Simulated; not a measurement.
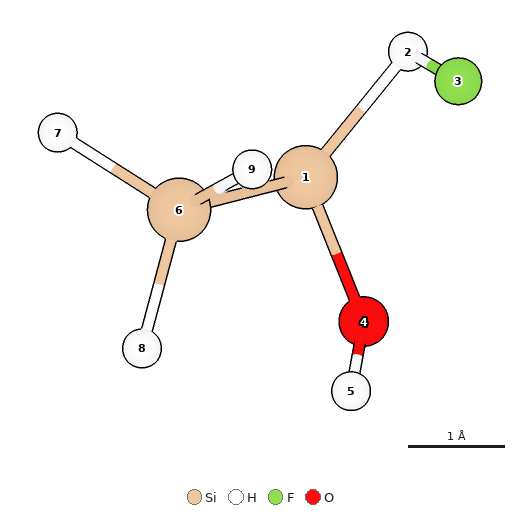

*The structure as given in the input (ball-and-stick view, seen at a tilt; atoms are numbered from 1 in the order of the input).*

## Molecular dynamics of Si₂H₅OF (part 1 of 5)

Si₂H₅OF, computed with RKS PBE/6-31G*.

It belongs to a series of runs on one base structure; here: dynamics from the highest image of the converged band. Figures and captions count atoms from 1; the log counts them from 0 in places.

**Output**
```
Engine: dft, aarch64-unknown-linux-gnu
Functional definition: PBE
  parameter kappa = 0.804
  parameter beta = 0.06672455060314922
  exchange = pbe_x(kappa = kappa, mu = beta*pi^2/3)
  correlation = pbe_c(beta = beta)
899 factors; their error is unknown
mean field evaluation 1: about -20579.5549 eV, gradient 5.8e1 eV
mean field evaluation 2: about -20530.8026 eV, gradient 1.5e2 eV
mean field evaluation 4: about -20584.6374 eV, gradient 2.1e1 eV
mean field evaluation 8: about -20585.4360 eV, gradient 7.8e-2 eV
mean field evaluation 16: about -20585.3532 eV, gradient 3.0e-5 eV
mean field -20585.35319859 eV, -756.4977767947 hartree, gradient 3.0e-5 eV, S^2 0.000000; 0 other end points of the search recorded, 0 dependent functions left out
the calculation of the forces begins
reference -20585.35323700 eV, -756.4977782060 hartree; 25, 25 occupied and 53, 53 virtual orbitals, 899 factors
md step     0: t =     0.00 fs  T =   300.0 K  F+E_penalty+E_count = -20585.35319859 eV  E_kin = 0.271446 eV  conserved = -20585.08175259 eV  (27 SCF iters)
these checks for a lower state are left out or cut short: starts, cluster_reference, orbital_swaps, neighbouring_geometries, increment
899 factors; their error is unknown
mean field -20585.34522705 eV, -756.4974838460 hartree, gradient 8.6e-6 eV, S^2 0.000000; 0 other end points of the search recorded, 0 dependent functions left out
the calculation of the forces begins
reference -20585.34526549 eV, -756.4974852587 hartree; 25, 25 occupied and 53, 53 virtual orbitals, 899 factors
md step     1: t =     0.50 fs  T =   291.3 K  F+E_penalty+E_count = -20585.34522705 eV  E_kin = 0.263612 eV  conserved = -20585.08161523 eV  (31 SCF iters)
[... from here on the SCF iterations and repeated set-up lines of each step are left out, up to the last step ...]
md step     2: t =     1.00 fs  T =   267.8 K  F+E_penalty+E_count = -20585.32346547 eV  E_kin = 0.242268 eV  conserved = -20585.08119769 eV  (31 SCF iters)
md step     3: t =     1.50 fs  T =   236.2 K  F+E_penalty+E_count = -20585.29439092 eV  E_kin = 0.213720 eV  conserved = -20585.08067082 eV  (31 SCF iters)
md step     4: t =     2.00 fs  T =   205.3 K  F+E_penalty+E_count = -20585.26606583 eV  E_kin = 0.185771 eV  conserved = -20585.08029527 eV  (31 SCF iters)
md step     5: t =     2.50 fs  T =   181.3 K  F+E_penalty+E_count = -20585.24425854 eV  E_kin = 0.164024 eV  conserved = -20585.08023455 eV  (30 SCF iters)
md step     6: t =     3.00 fs  T =   165.3 K  F+E_penalty+E_count = -20585.23002500 eV  E_kin = 0.149595 eV  conserved = -20585.08043000 eV  (31 SCF iters)
md step     7: t =     3.50 fs  T =   154.6 K  F+E_penalty+E_count = -20585.22052664 eV  E_kin = 0.139852 eV  conserved = -20585.08067469 eV  (31 SCF iters)
md step     8: t =     4.00 fs  T =   145.1 K  F+E_penalty+E_count = -20585.21205326 eV  E_kin = 0.131258 eV  conserved = -20585.08079477 eV  (31 SCF iters)
md step     9: t =     4.50 fs  T =   134.7 K  F+E_penalty+E_count = -20585.20266505 eV  E_kin = 0.121916 eV  conserved = -20585.08074954 eV  (31 SCF iters)
md step    10: t =     5.00 fs  T =   124.1 K  F+E_penalty+E_count = -20585.19292406 eV  E_kin = 0.112322 eV  conserved = -20585.08060159 eV  (31 SCF iters)
md step    11: t =     5.50 fs  T =   115.6 K  F+E_penalty+E_count = -20585.18502530 eV  E_kin = 0.104583 eV  conserved = -20585.08044191 eV  (31 SCF iters)
md step    12: t =     6.00 fs  T =   111.7 K  F+E_penalty+E_count = -20585.18139903 eV  E_kin = 0.101056 eV  conserved = -20585.08034286 eV  (31 SCF iters)
md step    13: t =     6.50 fs  T =   114.1 K  F+E_penalty+E_count = -20585.18354791 eV  E_kin = 0.103202 eV  conserved = -20585.08034559 eV  (31 SCF iters)
md step    14: t =     7.00 fs  T =   122.6 K  F+E_penalty+E_count = -20585.19135885 eV  E_kin = 0.110894 eV  conserved = -20585.08046453 eV  (31 SCF iters)
md step    15: t =     7.50 fs  T =   135.0 K  F+E_penalty+E_count = -20585.20286431 eV  E_kin = 0.122175 eV  conserved = -20585.08068980 eV  (30 SCF iters)
md step    16: t =     8.00 fs  T =   147.5 K  F+E_penalty+E_count = -20585.21444201 eV  E_kin = 0.133463 eV  conserved = -20585.08097897 eV  (30 SCF iters)
md step    17: t =     8.50 fs  T =   155.1 K  F+E_penalty+E_count = -20585.22156340 eV  E_kin = 0.140317 eV  conserved = -20585.08124635 eV  (28 SCF iters)
md step    18: t =     9.00 fs  T =   153.4 K  F+E_penalty+E_count = -20585.22020689 eV  E_kin = 0.138837 eV  conserved = -20585.08136944 eV  (30 SCF iters)
md step    19: t =     9.50 fs  T =   140.9 K  F+E_penalty+E_count = -20585.20875931 eV  E_kin = 0.127520 eV  conserved = -20585.08123917 eV  (31 SCF iters)
md step    20: t =    10.00 fs  T =   120.2 K  F+E_penalty+E_count = -20585.18958377 eV  E_kin = 0.108729 eV  conserved = -20585.08085430 eV  (30 SCF iters)
md step    21: t =    10.50 fs  T =    97.8 K  F+E_penalty+E_count = -20585.16887091 eV  E_kin = 0.088485 eV  conserved = -20585.08038614 eV  (30 SCF iters)
md step    22: t =    11.00 fs  T =    81.6 K  F+E_penalty+E_count = -20585.15392695 eV  E_kin = 0.073821 eV  conserved = -20585.08010602 eV  (29 SCF iters)
md step    23: t =    11.50 fs  T =    76.2 K  F+E_penalty+E_count = -20585.14910620 eV  E_kin = 0.068931 eV  conserved = -20585.08017511 eV  (30 SCF iters)
md step    24: t =    12.00 fs  T =    80.6 K  F+E_penalty+E_count = -20585.15344558 eV  E_kin = 0.072946 eV  conserved = -20585.08049938 eV  (29 SCF iters)
md step    25: t =    12.50 fs  T =    89.7 K  F+E_penalty+E_count = -20585.16202047 eV  E_kin = 0.081194 eV  conserved = -20585.08082612 eV  (29 SCF iters)
md step    26: t =    13.00 fs  T =    98.1 K  F+E_penalty+E_count = -20585.16968652 eV  E_kin = 0.088726 eV  conserved = -20585.08096066 eV  (28 SCF iters)
md step    27: t =    13.50 fs  T =   103.0 K  F+E_penalty+E_count = -20585.17409447 eV  E_kin = 0.093217 eV  conserved = -20585.08087761 eV  (29 SCF iters)
md step    28: t =    14.00 fs  T =   105.6 K  F+E_penalty+E_count = -20585.17624734 eV  E_kin = 0.095573 eV  conserved = -20585.08067426 eV  (30 SCF iters)
md step    29: t =    14.50 fs  T =   109.0 K  F+E_penalty+E_count = -20585.17913024 eV  E_kin = 0.098656 eV  conserved = -20585.08047467 eV  (30 SCF iters)
md step    30: t =    15.00 fs  T =   116.5 K  F+E_penalty+E_count = -20585.18581921 eV  E_kin = 0.105454 eV  conserved = -20585.08036566 eV  (29 SCF iters)
md step    31: t =    15.50 fs  T =   130.1 K  F+E_penalty+E_count = -20585.19806638 eV  E_kin = 0.117683 eV  conserved = -20585.08038382 eV  (30 SCF iters)
md step    32: t =    16.00 fs  T =   149.3 K  F+E_penalty+E_count = -20585.21564828 eV  E_kin = 0.135123 eV  conserved = -20585.08052522 eV  (30 SCF iters)
md step    33: t =    16.50 fs  T =   172.0 K  F+E_penalty+E_count = -20585.23637586 eV  E_kin = 0.155618 eV  conserved = -20585.08075757 eV  (29 SCF iters)
md step    34: t =    17.00 fs  T =   194.0 K  F+E_penalty+E_count = -20585.25660157 eV  E_kin = 0.175577 eV  conserved = -20585.08102429 eV  (30 SCF iters)
md step    35: t =    17.50 fs  T =   211.0 K  F+E_penalty+E_count = -20585.27215310 eV  E_kin = 0.190911 eV  conserved = -20585.08124231 eV  (29 SCF iters)
md step    36: t =    18.00 fs  T =   219.2 K  F+E_penalty+E_count = -20585.27967574 eV  E_kin = 0.198364 eV  conserved = -20585.08131194 eV  (28 SCF iters)
md step    37: t =    18.50 fs  T =   217.7 K  F+E_penalty+E_count = -20585.27818109 eV  E_kin = 0.197023 eV  conserved = -20585.08115760 eV  (30 SCF iters)
md step    38: t =    19.00 fs  T =   209.3 K  F+E_penalty+E_count = -20585.27013812 eV  E_kin = 0.189339 eV  conserved = -20585.08079958 eV  (30 SCF iters)
md step    39: t =    19.50 fs  T =   199.6 K  F+E_penalty+E_count = -20585.26104233 eV  E_kin = 0.180639 eV  conserved = -20585.08040305 eV  (29 SCF iters)
md step    40: t =    20.00 fs  T =   195.2 K  F+E_penalty+E_count = -20585.25685755 eV  E_kin = 0.176648 eV  conserved = -20585.08020917 eV  (30 SCF iters)
md step    41: t =    20.50 fs  T =   199.0 K  F+E_penalty+E_count = -20585.26043703 eV  E_kin = 0.180083 eV  conserved = -20585.08035414 eV  (30 SCF iters)
md step    42: t =    21.00 fs  T =   208.7 K  F+E_penalty+E_count = -20585.26955229 eV  E_kin = 0.188811 eV  conserved = -20585.08074137 eV  (30 SCF iters)
md step    43: t =    21.50 fs  T =   217.9 K  F+E_penalty+E_count = -20585.27830468 eV  E_kin = 0.197183 eV  conserved = -20585.08112163 eV  (30 SCF iters)
md step    44: t =    22.00 fs  T =   220.5 K  F+E_penalty+E_count = -20585.28080889 eV  E_kin = 0.199522 eV  conserved = -20585.08128692 eV  (31 SCF iters)
md step    45: t =    22.50 fs  T =   213.5 K  F+E_penalty+E_count = -20585.27435931 eV  E_kin = 0.193173 eV  conserved = -20585.08118637 eV  (30 SCF iters)
md step    46: t =    23.00 fs  T =   198.3 K  F+E_penalty+E_count = -20585.26032786 eV  E_kin = 0.179429 eV  conserved = -20585.08089922 eV  (30 SCF iters)
md step    47: t =    23.50 fs  T =   179.6 K  F+E_penalty+E_count = -20585.24305711 eV  E_kin = 0.162507 eV  conserved = -20585.08055061 eV  (30 SCF iters)
md step    48: t =    24.00 fs  T =   163.2 K  F+E_penalty+E_count = -20585.22795572 eV  E_kin = 0.147707 eV  conserved = -20585.08024862 eV  (30 SCF iters)
md step    49: t =    24.50 fs  T =   154.4 K  F+E_penalty+E_count = -20585.21977161 eV  E_kin = 0.139708 eV  conserved = -20585.08006315 eV  (30 SCF iters)
md step    50: t =    25.00 fs  T =   156.3 K  F+E_penalty+E_count = -20585.22143576 eV  E_kin = 0.141408 eV  conserved = -20585.08002765 eV  (30 SCF iters)
md step    51: t =    25.50 fs  T =   169.5 K  F+E_penalty+E_count = -20585.23350510 eV  E_kin = 0.153361 eV  conserved = -20585.08014360 eV  (30 SCF iters)
md step    52: t =    26.00 fs  T =   192.1 K  F+E_penalty+E_count = -20585.25415291 eV  E_kin = 0.173774 eV  conserved = -20585.08037897 eV  (30 SCF iters)
md step    53: t =    26.50 fs  T =   220.0 K  F+E_penalty+E_count = -20585.27972126 eV  E_kin = 0.199058 eV  conserved = -20585.08066367 eV  (30 SCF iters)
md step    54: t =    27.00 fs  T =   248.7 K  F+E_penalty+E_count = -20585.30589008 eV  E_kin = 0.225000 eV  conserved = -20585.08089032 eV  (29 SCF iters)
md step    55: t =    27.50 fs  T =   274.6 K  F+E_penalty+E_count = -20585.32938715 eV  E_kin = 0.248443 eV  conserved = -20585.08094420 eV  (28 SCF iters)
md step    56: t =    28.00 fs  T =   297.3 K  F+E_penalty+E_count = -20585.34973336 eV  E_kin = 0.268965 eV  conserved = -20585.08076811 eV  (30 SCF iters)
md step    57: t =    28.50 fs  T =   320.0 K  F+E_penalty+E_count = -20585.37000101 eV  E_kin = 0.289562 eV  conserved = -20585.08043876 eV  (29 SCF iters)
md step    58: t =    29.00 fs  T =   348.6 K  F+E_penalty+E_count = -20585.39555446 eV  E_kin = 0.315397 eV  conserved = -20585.08015728 eV  (29 SCF iters)
md step    59: t =    29.50 fs  T =   387.8 K  F+E_penalty+E_count = -20585.43100203 eV  E_kin = 0.350894 eV  conserved = -20585.08010801 eV  (29 SCF iters)
md step    60: t =    30.00 fs  T =   438.9 K  F+E_penalty+E_count = -20585.47745426 eV  E_kin = 0.397163 eV  conserved = -20585.08029163 eV  (29 SCF iters)
md step    61: t =    30.50 fs  T =   499.5 K  F+E_penalty+E_count = -20585.53249537 eV  E_kin = 0.451983 eV  conserved = -20585.08051202 eV  (29 SCF iters)
md step    62: t =    31.00 fs  T =   566.4 K  F+E_penalty+E_count = -20585.59302999 eV  E_kin = 0.512483 eV  conserved = -20585.08054696 eV  (29 SCF iters)
md step    63: t =    31.50 fs  T =   639.1 K  F+E_penalty+E_count = -20585.65859506 eV  E_kin = 0.578278 eV  conserved = -20585.08031714 eV  (27 SCF iters)
md step    64: t =    32.00 fs  T =   721.4 K  F+E_penalty+E_count = -20585.73264473 eV  E_kin = 0.652725 eV  conserved = -20585.07991972 eV  (27 SCF iters)
md step    65: t =    32.50 fs  T =   819.7 K  F+E_penalty+E_count = -20585.82125342 eV  E_kin = 0.741713 eV  conserved = -20585.07954090 eV  (28 SCF iters)
md step    66: t =    33.00 fs  T =   940.6 K  F+E_penalty+E_count = -20585.93042335 eV  E_kin = 0.851071 eV  conserved = -20585.07935258 eV  (27 SCF iters)
md step    67: t =    33.50 fs  T =  1087.6 K  F+E_penalty+E_count = -20586.06353250 eV  E_kin = 0.984084 eV  conserved = -20585.07944805 eV  (29 SCF iters)
md step    68: t =    34.00 fs  T =  1260.0 K  F+E_penalty+E_count = -20586.21989267 eV  E_kin = 1.140058 eV  conserved = -20585.07983487 eV  (29 SCF iters)
md step    69: t =    34.50 fs  T =  1452.4 K  F+E_penalty+E_count = -20586.39457906 eV  E_kin = 1.314118 eV  conserved = -20585.08046095 eV  (29 SCF iters)
md step    70: t =    35.00 fs  T =  1655.5 K  F+E_penalty+E_count = -20586.57918875 eV  E_kin = 1.497953 eV  conserved = -20585.08123623 eV  (28 SCF iters)
md step    71: t =    35.50 fs  T =  1858.0 K  F+E_penalty+E_count = -20586.76318217 eV  E_kin = 1.681135 eV  conserved = -20585.08204767 eV  (28 SCF iters)
md step    72: t =    36.00 fs  T =  2047.8 K  F+E_penalty+E_count = -20586.93561424 eV  E_kin = 1.852858 eV  conserved = -20585.08275635 eV  (28 SCF iters)
md step    73: t =    36.50 fs  T =  2214.8 K  F+E_penalty+E_count = -20587.08722859 eV  E_kin = 2.004019 eV  conserved = -20585.08320932 eV  (28 SCF iters)
md step    74: t =    37.00 fs  T =  2353.3 K  F+E_penalty+E_count = -20587.21265985 eV  E_kin = 2.129357 eV  conserved = -20585.08330296 eV  (27 SCF iters)
md step    75: t =    37.50 fs  T =  2463.2 K  F+E_penalty+E_count = -20587.31183934 eV  E_kin = 2.228776 eV  conserved = -20585.08306295 eV  (27 SCF iters)
md step    76: t =    38.00 fs  T =  2549.4 K  F+E_penalty+E_count = -20587.38943292 eV  E_kin = 2.306753 eV  conserved = -20585.08267982 eV  (27 SCF iters)
md step    77: t =    38.50 fs  T =  2618.7 K  F+E_penalty+E_count = -20587.45189072 eV  E_kin = 2.369472 eV  conserved = -20585.08241915 eV  (28 SCF iters)
md step    78: t =    39.00 fs  T =  2675.8 K  F+E_penalty+E_count = -20587.50356740 eV  E_kin = 2.421148 eV  conserved = -20585.08241900 eV  (28 SCF iters)
md step    79: t =    39.50 fs  T =  2721.1 K  F+E_penalty+E_count = -20587.54473166 eV  E_kin = 2.462139 eV  conserved = -20585.08259238 eV  (29 SCF iters)
md step    80: t =    40.00 fs  T =  2752.1 K  F+E_penalty+E_count = -20587.57287460 eV  E_kin = 2.490146 eV  conserved = -20585.08272855 eV  (27 SCF iters)
md step    81: t =    40.50 fs  T =  2766.5 K  F+E_penalty+E_count = -20587.58587667 eV  E_kin = 2.503201 eV  conserved = -20585.08267535 eV  (28 SCF iters)
md step    82: t =    41.00 fs  T =  2765.1 K  F+E_penalty+E_count = -20587.58438069 eV  E_kin = 2.501952 eV  conserved = -20585.08242857 eV  (28 SCF iters)
md step    83: t =    41.50 fs  T =  2751.8 K  F+E_penalty+E_count = -20587.57201180 eV  E_kin = 2.489925 eV  conserved = -20585.08208696 eV  (27 SCF iters)
md step    84: t =    42.00 fs  T =  2732.2 K  F+E_penalty+E_count = -20587.55396384 eV  E_kin = 2.472191 eV  conserved = -20585.08177286 eV  (28 SCF iters)
md step    85: t =    42.50 fs  T =  2711.6 K  F+E_penalty+E_count = -20587.53512085 eV  E_kin = 2.453539 eV  conserved = -20585.08158168 eV  (28 SCF iters)
md step    86: t =    43.00 fs  T =  2693.3 K  F+E_penalty+E_count = -20587.51853711 eV  E_kin = 2.436973 eV  conserved = -20585.08156440 eV  (28 SCF iters)
md step    87: t =    43.50 fs  T =  2677.7 K  F+E_penalty+E_count = -20587.50457982 eV  E_kin = 2.422846 eV  conserved = -20585.08173392 eV  (28 SCF iters)
md step    88: t =    44.00 fs  T =  2662.0 K  F+E_penalty+E_count = -20587.49071605 eV  E_kin = 2.408649 eV  conserved = -20585.08206745 eV  (27 SCF iters)
md step    89: t =    44.50 fs  T =  2640.8 K  F+E_penalty+E_count = -20587.47191725 eV  E_kin = 2.389418 eV  conserved = -20585.08249911 eV  (28 SCF iters)
md step    90: t =    45.00 fs  T =  2607.0 K  F+E_penalty+E_count = -20587.44175057 eV  E_kin = 2.358833 eV  conserved = -20585.08291785 eV  (28 SCF iters)
md step    91: t =    45.50 fs  T =  2554.1 K  F+E_penalty+E_count = -20587.39418722 eV  E_kin = 2.311011 eV  conserved = -20585.08317604 eV  (28 SCF iters)
md step    92: t =    46.00 fs  T =  2478.7 K  F+E_penalty+E_count = -20587.32588807 eV  E_kin = 2.242742 eV  conserved = -20585.08314602 eV  (28 SCF iters)
md step    93: t =    46.50 fs  T =  2382.0 K  F+E_penalty+E_count = -20587.23806358 eV  E_kin = 2.155248 eV  conserved = -20585.08281524 eV  (28 SCF iters)
md step    94: t =    47.00 fs  T =  2270.2 K  F+E_penalty+E_count = -20587.13649644 eV  E_kin = 2.054144 eV  conserved = -20585.08235248 eV  (27 SCF iters)
md step    95: t =    47.50 fs  T =  2151.7 K  F+E_penalty+E_count = -20587.02890080 eV  E_kin = 1.946872 eV  conserved = -20585.08202887 eV  (28 SCF iters)
md step    96: t =    48.00 fs  T =  2032.3 K  F+E_penalty+E_count = -20586.92087092 eV  E_kin = 1.838859 eV  conserved = -20585.08201179 eV  (28 SCF iters)
md step    97: t =    48.50 fs  T =  1913.3 K  F+E_penalty+E_count = -20586.81340842 eV  E_kin = 1.731178 eV  conserved = -20585.08223029 eV  (27 SCF iters)
md step    98: t =    49.00 fs  T =  1792.0 K  F+E_penalty+E_count = -20586.70391533 eV  E_kin = 1.621443 eV  conserved = -20585.08247194 eV  (28 SCF iters)
md step    99: t =    49.50 fs  T =  1665.2 K  F+E_penalty+E_count = -20586.58931043 eV  E_kin = 1.506722 eV  conserved = -20585.08258810 eV  (27 SCF iters)
md step   100: t =    50.00 fs  T =  1531.5 K  F+E_penalty+E_count = -20586.46835986 eV  E_kin = 1.385777 eV  conserved = -20585.08258321 eV  (29 SCF iters)
md step   101: t =    50.50 fs  T =  1391.7 K  F+E_penalty+E_count = -20586.34182598 eV  E_kin = 1.259277 eV  conserved = -20585.08254875 eV  (27 SCF iters)
md step   102: t =    51.00 fs  T =  1247.5 K  F+E_penalty+E_count = -20586.21127827 eV  E_kin = 1.128733 eV  conserved = -20585.08254556 eV  (29 SCF iters)
md step   103: t =    51.50 fs  T =  1100.5 K  F+E_penalty+E_count = -20586.07827411 eV  E_kin = 0.995752 eV  conserved = -20585.08252229 eV  (28 SCF iters)
md step   104: t =    52.00 fs  T =   953.6 K  F+E_penalty+E_count = -20585.94511810 eV  E_kin = 0.862806 eV  conserved = -20585.08231243 eV  (28 SCF iters)
md step   105: t =    52.50 fs  T =   813.0 K  F+E_penalty+E_count = -20585.81729271 eV  E_kin = 0.735595 eV  conserved = -20585.08169780 eV  (27 SCF iters)
md step   106: t =    53.00 fs  T =   691.7 K  F+E_penalty+E_count = -20585.70646567 eV  E_kin = 0.625895 eV  conserved = -20585.08057048 eV  (27 SCF iters)
md step   107: t =    53.50 fs  T =   610.7 K  F+E_penalty+E_count = -20585.63166493 eV  E_kin = 0.552536 eV  conserved = -20585.07912937 eV  (29 SCF iters)
md step   108: t =    54.00 fs  T =   594.5 K  F+E_penalty+E_count = -20585.61585696 eV  E_kin = 0.537922 eV  conserved = -20585.07793500 eV  (28 SCF iters)
md step   109: t =    54.50 fs  T =   662.9 K  F+E_penalty+E_count = -20585.67740916 eV  E_kin = 0.599768 eV  conserved = -20585.07764102 eV  (28 SCF iters)
md step   110: t =    55.00 fs  T =   820.1 K  F+E_penalty+E_count = -20585.82052232 eV  E_kin = 0.742010 eV  conserved = -20585.07851210 eV  (27 SCF iters)
md step   111: t =    55.50 fs  T =  1051.3 K  F+E_penalty+E_count = -20586.03142686 eV  E_kin = 0.951226 eV  conserved = -20585.08020121 eV  (28 SCF iters)
md step   112: t =    56.00 fs  T =  1327.7 K  F+E_penalty+E_count = -20586.28340278 eV  E_kin = 1.201356 eV  conserved = -20585.08204710 eV  (26 SCF iters)
md step   113: t =    56.50 fs  T =  1616.8 K  F+E_penalty+E_count = -20586.54645608 eV  E_kin = 1.462895 eV  conserved = -20585.08356105 eV  (26 SCF iters)
md step   114: t =    57.00 fs  T =  1890.2 K  F+E_penalty+E_count = -20586.79487121 eV  E_kin = 1.710278 eV  conserved = -20585.08459330 eV  (27 SCF iters)
md step   115: t =    57.50 fs  T =  2127.4 K  F+E_penalty+E_count = -20587.01004461 eV  E_kin = 1.924880 eV  conserved = -20585.08516495 eV  (26 SCF iters)
md step   116: t =    58.00 fs  T =  2315.7 K  F+E_penalty+E_count = -20587.18063108 eV  E_kin = 2.095325 eV  conserved = -20585.08530651 eV  (27 SCF iters)
md step   117: t =    58.50 fs  T =  2450.4 K  F+E_penalty+E_count = -20587.30225066 eV  E_kin = 2.217194 eV  conserved = -20585.08505706 eV  (28 SCF iters)
md step   118: t =    59.00 fs  T =  2533.5 K  F+E_penalty+E_count = -20587.37690340 eV  E_kin = 2.292387 eV  conserved = -20585.08451634 eV  (27 SCF iters)
md step   119: t =    59.50 fs  T =  2572.5 K  F+E_penalty+E_count = -20587.41147400 eV  E_kin = 2.327644 eV  conserved = -20585.08383009 eV  (27 SCF iters)
```

Run time: the PBE/6-31G* dynamics run behind this (9 atoms in its input) took 6.8 min of wall time on one thread of Arm Neoverse V2, with a peak memory of 0.14 GiB. Command: `dft run input.yaml --threads 1 --pin off --max-ram 2048MiB --backend cpu --events-out ev --progress --plain --runs-dir out`. The host was shared, and the program was a development build.
